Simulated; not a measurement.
Consider Fe(100) monolayer.

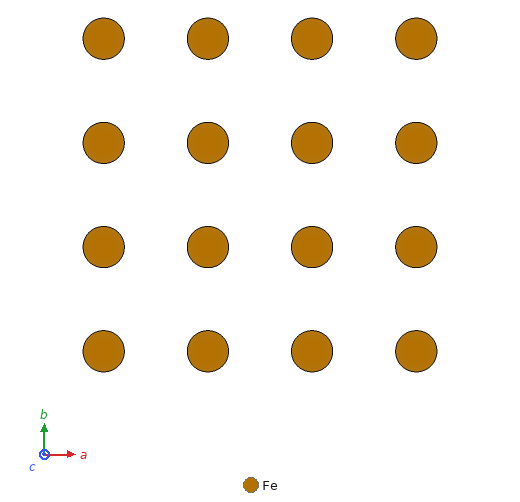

The structure (iron orange). 4×4×1 cells are drawn.

The cell holds 1 atom: 1 Fe. Its edges and angles: a = 2.870 Å, b = 2.870 Å, c = 18.000 Å, α = 90.0°, β = 90.0°, γ = 90.0°. Vacuum lies along c.

```xyz
1
Lattice="2.8700 0.0000 0.0000 0.0000 2.8700 0.0000 0.0000 0.0000 18.0000" Properties=species:S:1:pos:R:3
Fe    1.4350    1.4350    9.0000
```

Computed with an electronic-structure code: plane-wave DFT, PBE, built-in PAW. Settings: metal Fe, face 100, setting 1 layer, starting moments 2.5 μB. The ladder's slabs use the tabulated experimental lattice constant (two decimals; a low-temperature value for the alkali metals). This open face is not relaxed here, and relaxation moves such faces by up to a few tenths of an eV.

Running mean over 1.435 Å of the planar mean; the ramp of the sawtooth is left out.

**Question.** Give the electron's electrostatic potential energy less the Fermi level against z at this level of theory.

In the vacuum the potential turns flat, and its height over the Fermi level, 3.99 eV, is the work function of the face beside that plateau.

Table of electron's electrostatic potential energy less the Fermi level by z:

| z (Å) | electron's electrostatic potential energy less the Fermi level (eV) |
| --- | --- |
| 3 | 3.99 |
| 4 | 3.99 |
| 5 | 3.99 |
| 6 | 3.96 |
| 7 | 3.61 |
| 8 | -0.683 |
| 9 | -8.25 |
| 10 | -0.683 |
| 11 | 3.61 |
| 12 | 3.96 |
| 13 | 3.99 |
| 14 | 3.99 |
| 15 | 3.99 |

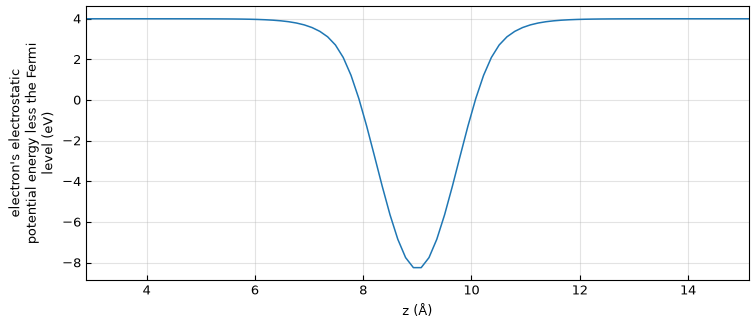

Electron's electrostatic potential energy less the Fermi level, plotted against z.

Wall times in the study that this comes from, which may hold more runs than are used here (PBE, spin-polarised, Fe, k-mesh 14×14×1, cutoff 420 eV):

| run | atoms | hardware | runs | wall time |
| --- | --- | --- | --- | --- |
| SCF | 1 | 4 threads of Arm Neoverse N1, overloaded host | 1 | 27 s |
| SCF | 2 | 4 threads of Arm Neoverse N1, shared host | 1 | 36 s |
| SCF | 3 | 4 threads of Arm Neoverse N1, shared host | 1 | 55 s |
| SCF | 4 | 4 threads of Arm Neoverse N1, shared host | 1 | 93 s |
| SCF | 5 | 4 threads of Arm Neoverse N1, shared host | 1 | 2 min |
| SCF | 6 | 4 threads of Arm Neoverse N1, shared host | 1 | 2.5 min |
| SCF | 8 | 4 threads of Arm Neoverse N1, shared host | 1 | 4.5 min |
| SCF | 10 | 4 threads of Arm Neoverse N1, shared host | 1 | 7.5 min |
| SCF | 13 | 4 threads of Arm Neoverse N1, shared host | 1 | 11 min |
| SCF | 7 | 4 threads of Arm Neoverse N1, shared host | 3 | 2.3 to 3.5 min each |
| SCF (altered settings) | 1 | 4 threads of Arm Neoverse N1, shared host | 1 | 27 s |

[Logs are printed without paths, hosts, clocks, repeated set-up lines and the standing remarks that a program may print on its own settings, such as how far it seeks lower states.]

[Hosts, paths, dates, database ids (printed as entryN), source tags and the programs' standing remarks are cut or masked in the printed files.]

[Maps of the electrostatic potential energy from the program leave out the sawtooth potential of an applied field or a dipole correction, so their vacuum need not be flat; planar profiles and work functions include it.]
